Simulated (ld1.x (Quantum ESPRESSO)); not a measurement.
**A PAW potential for Yb, from input to tests**

Do these settings give a usable potential? It is generated, then checked for transferability, scattering, ghosts and hardness.

Method: ld1.x (Quantum ESPRESSO) 7.5, PBE, scalar-relativistic.

**1. The design**

Typed settings, in words:

```json
{
  "element": "ytterbium (Yb, Z = 70)",
  "type": "PAW",
  "frozen core": "[Kr] 4d10",
  "valence charge": "24",
  "reference configuration": "4f13.5 5s2 5p6 5d0.5 6s2 6p0",
  "partial waves": "5s (bound): rcut 1.70, rcutus 2.30 bohr; 6s (bound): rcut 1.70, rcutus 2.30 bohr; 5p (bound): rcut 1.90, rcutus 2.15 bohr; 6p (bound, empty): rcut 1.90, rcutus 2.15 bohr; 5d (bound): rcut 2.45, rcutus 3.20 bohr; 5d channel at 2.4 Ry: rcut 2.45, rcutus 3.20 bohr; 4f (bound): rcut 1.00, rcutus 1.20 bohr; 4f channel at 1.15 Ry: rcut 1.00, rcutus 1.20 bohr",
  "local potential": "all-electron potential smoothed inside 2.15 bohr (lloc = -1)",
  "core correction": "Bessel-smoothed model core inside 0.95 bohr",
  "augmentation charge": "PSQ, inside the norm-conserving radii"
}
```

The nodes and maxima of the atom's own shells, from an earlier all-electron run, set the scale for the radii.

All-electron outer shells of the reference configuration (PBE, scalar-relativistic, ld1.x):

```
shell  level (eV)  outermost node (bohr)  outermost maximum (bohr)
   4p     -342.02                   0.26                      0.48
   4d     -181.61                   0.24                      0.49
   5s      -57.22                   0.58                      1.07
   5p      -29.32                   0.62                      1.22
   4f       -6.27                      –                      0.48
   6s       -4.31                   1.45                      3.20
   5d       -1.30                   0.70                      1.97
   6p       -1.27                   1.78                      4.49
```

**2. The generation run**

The input, Yb.in:

```
 &input
   title='Yb', zed=70., rel=1, dft='PBE', iswitch=3,
   config='[Xe] 4f13.5 5d0.5 6s2 6p0',
   nld=4, rlderiv=3.50, eminld=-6.0, emaxld=5.0, deld=0.02
 /
 &inputp
   pseudotype=3, lpaw=.true., tm=.true., lloc=-1, rcloc=2.15,
   nlcc=.true., new_core_ps=.true., rcore=0.95,
   which_augfun='PSQ', rmatch_augfun_nc=.true.,
   file_pseudopw='Yb.UPF', file_wfcaegen='ae.wfc', file_wfcncgen='nc.wfc', file_beta='beta', file_chi='chi', file_wfcusgen='us.wfc'
 /
8
5S  1  0   2.00   0.00  1.70  2.30  0.0
6S  2  0   2.00   0.00  1.70  2.30  0.0
5P  2  1   6.00   0.00  1.90  2.15  0.0
6P  3  1   0.00   0.00  1.90  2.15  0.0
5D  3  2   0.50   0.00  2.45  3.20  0.0
5D  3  2   0.00   2.40  2.45  3.20  0.0
4F  4  3  13.50   0.00  1.00  1.20  0.0
4F  4  3   0.00   1.15  1.00  1.20  0.0
 &test
   configts(1)='4f13.5 5s2 5p6 5d0.5 6s2 6p0'
 /
```

Command:

```bash
$ ld1.x < Yb.in > Yb.out
```

What the program wrote to Yb.out (without the banner and most projector matrices):

```text
     Program LD1 v.7.5
     --------------------------- All-electron run ----------------------------

     Yb
     scalar relativistic calculation

     atomic number is 70.00
     dft =PBE   lsd =0 sic =0 latt =0  beta=0.20 tr2=1.0E-14
     Exchange-correlation= PBE
                           (   1   4   3   4   0   0   0)
     mesh =1269 r(mesh) =  99.63413 a.u. xmin = -7.00 dx = 0.01250
     1 Ry =  13.60569312 eV, c = 137.03599908

     n l     nl                  e(Ry)          e(Ha)          e(eV)
     1 0     1S 1( 2.00)     -4501.7329     -2250.8664    -61249.1963
     2 0     2S 1( 2.00)      -762.9199      -381.4600    -10380.0545
     2 1     2P 1( 6.00)      -672.3511      -336.1755     -9147.8027
     3 0     3S 1( 2.00)      -172.1892       -86.0946     -2342.7529
     3 1     3P 1( 6.00)      -144.8931       -72.4465     -1971.3710
     4 0     4S 1( 2.00)       -34.0996       -17.0498      -463.9488
     4 1     4P 1( 6.00)       -25.1382       -12.5691      -342.0220
     3 2     3D 1(10.00)      -111.6844       -55.8422     -1519.5430
     5 0     5S 1( 2.00)        -4.2053        -2.1027       -57.2163
     5 1     5P 1( 6.00)        -2.1549        -1.0775       -29.3196
     4 2     4D 1(10.00)       -13.3483        -6.6742      -181.6133
     4 3     4F 1(13.50)        -0.4611        -0.2305        -6.2730
     5 2     5D 1( 0.50)        -0.0954        -0.0477        -1.2984
     6 0     6S 1( 2.00)        -0.3171        -0.1586        -4.3145
     6 1     6P 1( 0.00)        -0.0933        -0.0466        -1.2692

     final scf error:  8.4E-15 reached in  42 iterations

     Etot =  -28119.482685 Ry,  -14059.741342 Ha, -382585.052185 eV

     Ekin =   30648.295149 Ry,   15324.147575 Ha,  416991.298546 eV
     Encl =  -69207.532944 Ry,  -34603.766472 Ha, -941616.455039 eV
     Eh   =   11024.929483 Ry,    5512.464742 Ha,  150001.807248 eV
     Exc  =    -585.174373 Ry,    -292.587186 Ha,   -7961.702941 eV

     normalization and overlap integrals

     s(1S/1S) =  1.000000  <r> =   0.0197  <r2> =    0.0005  r(max) =   0.0123
     s(2S/2S) =  1.000000  <r> =   0.0833  <r2> =    0.0082  r(max) =   0.0708
     s(2P/2P) =  1.000000  <r> =   0.0741  <r2> =    0.0067  r(max) =   0.0572
     s(3S/3S) =  1.000000  <r> =   0.2167  <r2> =    0.0537  r(max) =   0.1997
     s(3P/3P) =  1.000000  <r> =   0.2162  <r2> =    0.0542  r(max) =   0.1972
     s(4S/4S) =  1.000000  <r> =   0.4877  <r2> =    0.2686  r(max) =   0.4557
     s(4P/4P) =  1.000000  <r> =   0.5180  <r2> =    0.3053  r(max) =   0.4790
     s(3D/3D) =  1.000000  <r> =   0.1961  <r2> =    0.0451  r(max) =   0.1595
     s(5S/5S) =  1.000000  <r> =   1.2003  <r2> =    1.6240  r(max) =   1.0661
     s(5P/5P) =  1.000000  <r> =   1.4331  <r2> =    2.3447  r(max) =   1.2232
     s(4D/4D) =  1.000000  <r> =   0.5594  <r2> =    0.3633  r(max) =   0.4912
     s(4F/4F) =  1.000000  <r> =   0.7630  <r2> =    0.7939  r(max) =   0.4790
     s(5D/5D) =  1.000000  <r> =   3.2601  <r2> =   13.8976  r(max) =   1.9670
     s(6S/6S) =  1.000000  <r> =   3.7926  <r2> =   16.4322  r(max) =   3.2027
     s(6P/6P) =  1.000000  <r> =   5.6095  <r2> =   36.6381  r(max) =   4.4884

     ------------------------ End of All-electron run ------------------------

     --------------------- Generating PAW atomic setup --------------------

      Generating local potential from pseudized AE potential:
      Matching radius rcloc =   2.1500

      Local pseudo, rcloc= 2.174 Estimated cut-off energy=     5.29 Ry

      Computing core charge for nlcc:

       r > 0.95 : true rho core
      Core charge pseudized with two Bessel functions
      Integrated core pseudo-charge :  15.16
      Wfc-us  5S rcutus= 2.285  Estimated cut-off energy=    10.98 Ry
      Wfc-us  6S rcutus= 2.285  Estimated cut-off energy=    22.38 Ry
      Wfc-us  5P rcutus= 2.174  Estimated cut-off energy=    17.88 Ry
      Wfc-us  6P rcutus= 2.174  Estimated cut-off energy=    32.54 Ry
      Wfc-us  5D rcutus= 3.163  Estimated cut-off energy=    11.35 Ry
      Wfc-us  5D rcutus= 3.163  Estimated cut-off energy=    11.43 Ry
      Wfc-us  4F rcutus= 1.193  Estimated cut-off energy=   111.73 Ry
      Wfc-us  4F rcutus= 1.193  Estimated cut-off energy=   161.42 Ry

     Required augmentation: PSQ   radius:    3.200000

     Q pseudized with Bessel functions
     Expected ecutrho=     599.2496 due to l1=  3   l2=  3

     Estimated PAW energy =-1011.093018 Ryd

     The PAW screened D coefficients
     0.37689     2.09017     0.00000     0.00000     0.00000     0.00000
     0.00000     0.00000
     2.09017     1.28561     0.00000     0.00000     0.00000     0.00000
     0.00000     0.00000
     0.00000     0.00000    -0.53476     0.10615     0.00000     0.00000
     0.00000     0.00000
     0.00000     0.00000     0.10615    -0.01278     0.00000     0.00000
     0.00000     0.00000
     0.00000     0.00000     0.00000     0.00000    -0.09731     0.04609
     0.00000     0.00000
     0.00000     0.00000     0.00000     0.00000     0.04609     0.35437
     0.00000     0.00000
     0.00000     0.00000     0.00000     0.00000     0.00000     0.00000
    -5.54530    -2.93941
     0.00000     0.00000     0.00000     0.00000     0.00000     0.00000
    -2.93941    -1.91533

     The PAW descreened D coefficients (US)
     0.08602    -0.29546     0.00000     0.00000     0.00000     0.00000
     0.00000     0.00000
    -0.29546    -1.40099     0.00000     0.00000     0.00000     0.00000
     0.00000     0.00000
     0.00000     0.00000     0.32497    -0.40845     0.00000     0.00000
     0.00000     0.00000
     0.00000     0.00000    -0.40845    -0.53935     0.00000     0.00000
     0.00000     0.00000
     0.00000     0.00000     0.00000     0.00000     0.31169     1.00655
     0.00000     0.00000
     0.00000     0.00000     0.00000     0.00000     1.00655     1.97989
     0.00000     0.00000
     0.00000     0.00000     0.00000     0.00000     0.00000     0.00000
    -0.02452     0.29542
     0.00000     0.00000     0.00000     0.00000     0.00000     0.00000
     0.29542     0.08124

     ------------------- End of pseudopotential generation -------------------

     [... the all-electron block is printed once more ...]


     Computing logarithmic derivative in   3.51758
     Computing logarithmic derivative in   3.51758
     Computing the partial wave expansion
     R is outside the sphere for l=    0 j= 0.00
     R is outside the sphere for l=    0 j= 0.00
     R is outside the sphere for l=    1 j= 0.00
     R is outside the sphere for l=    1 j= 0.00
     R is outside the sphere for l=    2 j= 0.00
     R is outside the sphere for l=    2 j= 0.00
     R is outside the sphere for l=    3 j= 0.00
     R is outside the sphere for l=    3 j= 0.00

     ---------------------- Testing the pseudopotential ----------------------

     Yb
     scalar relativistic calculation

     atomic number is 70.00   valence charge is 24.00
     dft = SLA  PW   PBX  PBC   lsd =0 sic =0 latt =0  beta=0.20 tr2=1.0E-14
     mesh =1269 r(mesh) =  99.63413 xmin = -7.00 dx = 0.01250

     n l     nl             e AE (Ry)        e PS (Ry)    De AE-PS (Ry)
     4 3     4F   1(13.50)       -0.46106       -0.46108        0.00002
     1 0     5S   1( 2.00)       -4.20532       -4.20534        0.00001
     2 1     5P   1( 6.00)       -2.15495       -2.15496        0.00001
     3 2     5D   1( 0.50)       -0.09543       -0.09544        0.00001
     2 0     6S   1( 2.00)       -0.31711       -0.31712        0.00001
     3 1     6P   1( 0.00)       -0.09328       -0.09329        0.00001

     eps = 5.4E-15  iter =  8

     Etot =  -28119.482685 Ry,  -14059.741342 Ha, -382585.052185 eV
     Etotps = -1011.093029 Ry,    -505.546515 Ha,  -13756.621472 eV

     Ekin =     890.196139 Ry,     445.098069 Ha,   12111.735481 eV
     Encl =   -1790.876476 Ry,    -895.438238 Ha,  -24366.115754 eV
     Ehrt =     474.761650 Ry,     237.380825 Ha,    6459.461319 eV
     Ecxc =    -585.174342 Ry,    -292.587171 Ha,   -7961.702517 eV
     (Ecc =     -46.679569 Ry,     -23.339784 Ha,    -635.107886 eV)

     ---------------------- End of pseudopotential test ----------------------
```

Run time: 2.4 s. Hardware: 1 thread of Neoverse-V1, shared host. This counts the later configuration tests of the new file too.

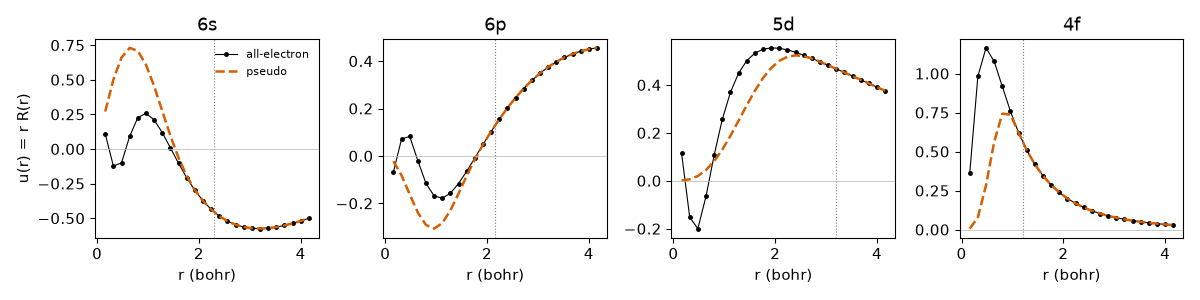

Bound waves of the atom and their pseudo partners (6s, 6p, 5d, 4f), with the matching radii dotted. The curves join 26 sampled radii, too few to resolve the innermost nodes.

**3. Testing the new file in other configurations**

The input, Yb.test.in:

```
 &input
   title='Yb', zed=70., rel=1, dft='PBE', iswitch=2,
   config='[Xe] 4f13.5 5d0.5 6s2 6p0'
 /
 &test
   file_pseudo='Yb.UPF', nconf=8,
   configts(1)='4f13.5 5s2 5p6 5d0.5 6s2 6p0',
   configts(2)='4f14 5s2 5p6 5d0 6s2 6p0',
   configts(3)='4f14 5s2 5p6 5d0 6s1 6p0',
   configts(4)='4f14 5s2 5p6 5d0 6s0 6p0',
   configts(5)='4f14 5s2 5p6 5d1 6s1 6p0',
   configts(6)='4f14 5s2 5p5 5d0 6s2 6p0',
   configts(7)='4f14 5s2 5p6 5d0 6s0 6p2',
   configts(8)='4f13 5s2 5p6 5d0 6s0 6p0'
 /
```

Command:

```bash
$ ld1.x < Yb.test.in > Yb.test.out
```

Yb.test.out, the pseudopotential blocks:

```text
     ---------------------- Testing the pseudopotential ----------------------

     Yb
     scalar relativistic calculation

     atomic number is 70.00   valence charge is 24.00
     dft =SLA  PW   PBX  PBC   lsd =0 sic =0 latt =0  beta=0.20 tr2=1.0E-14
     mesh =1269 r(mesh) =  99.63413 xmin = -7.00 dx = 0.01250

     n l     nl             e AE (Ry)        e PS (Ry)    De AE-PS (Ry)
     4 3     4F   1(13.50)       -0.46106       -0.46108        0.00002
     1 0     5S   1( 2.00)       -4.20532       -4.20534        0.00001
     2 1     5P   1( 6.00)       -2.15495       -2.15496        0.00001
     3 2     5D   1( 0.50)       -0.09543       -0.09544        0.00001
     2 0     6S   1( 2.00)       -0.31711       -0.31712        0.00001
     3 1     6P   1( 0.00)       -0.09328       -0.09329        0.00001

     eps = 6.7E-15  iter =  8

     Etot =  -28119.482685 Ry,  -14059.741342 Ha, -382585.052185 eV
     Etotps = -1011.093029 Ry,    -505.546515 Ha,  -13756.621476 eV

     Ekin =     890.196138 Ry,     445.098069 Ha,   12111.735476 eV
     Encl =   -1790.876476 Ry,    -895.438238 Ha,  -24366.115754 eV
     Ehrt =     474.761650 Ry,     237.380825 Ha,    6459.461319 eV
     Ecxc =    -585.174342 Ry,    -292.587171 Ha,   -7961.702517 eV
     (Ecc =     -46.679569 Ry,     -23.339784 Ha,    -635.107886 eV)

     ---------------------- End of pseudopotential test ----------------------
```

7 tests gave no usable energy difference (4f14 5s2 5p6 5d0 6s2 6p0; 4f14 5s2 5p6 5d0 6s1 6p0; 4f14 5s2 5p6 5d0 6s0 6p0; 4f14 5s2 5p6 5d1 6s1 6p0; others); the test run stopped with "negative rho".

**4. Scattering by logarithmic derivatives**

Taken from the files of the generation run. The phase is arctan(r·u′/u) with u = r·R, unwrapped, with energies in Ry. A pole is an energy at which the radial function vanishes at the test radius. The pseudo phase is shifted by a multiple of π to meet the all-electron one at the reference energy. Levels narrower than the energy grid can be missing from the poles. Left out: s, p, where the overlap operator is not positive , so their phases aren't trusted. The last column is the largest difference on the grid between −1 and +1 Ry.

```tsv
channel	radius (bohr)	reference (Ry)	poles AE	poles PS	window around the reference with phases within 0.05 rad (Ry)	largest difference near zero (rad)
d	3.52	-0.10	0.27, 3.57	0.27, 3.54	below 5.0	0.004
f	3.52	-0.46	-0.45, 2.45	-0.45, 2.45	below 4.0	0.000
```

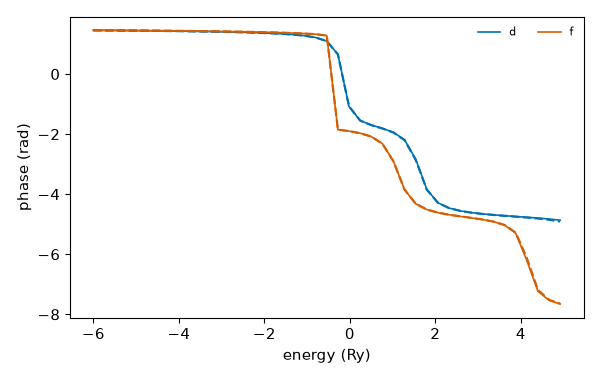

Phases by channel: all-electron solid, pseudo dashed.

**5. Plane-wave convergence, by spherical Bessel functions**

A separate test, outside the generator: the pseudo-atom's Hamiltonian at the reference potential is diagonalised in spherical Bessel functions j_l(qr) that vanish at 20 bohr, with q² up to the cutoff.

No cutoffs are read. The overlap operator is not positive in s, p (lowest eigenvalue -0.282), so the test is not defined there. The ghost test is not conclusive.

**6. Results**

```
                                                quantity                        value
                                                 cutoffs               not determined
                                            bound ghosts               not determined
                                     configuration tests  no usable energy difference
largest phase difference near zero energy, channels read                    0.004 rad
         lowest eigenvalue of the overlap (Bessel basis)                   -0.282 (p)
               density cutoff estimated by the generator                       599 Ry
```

In words: The overlap operator is not positive definite in s, p, so a plane-wave run would break down once the basis is large enough. The test run broke off, so later configurations gave nothing; no test gave an energy difference. No cutoffs are read. Ghosts could not be judged. Near zero energy the phases of the channels with partial waves that could be evaluated agree within 0.004 rad. All of this concerns the isolated atom, not yet a solid.
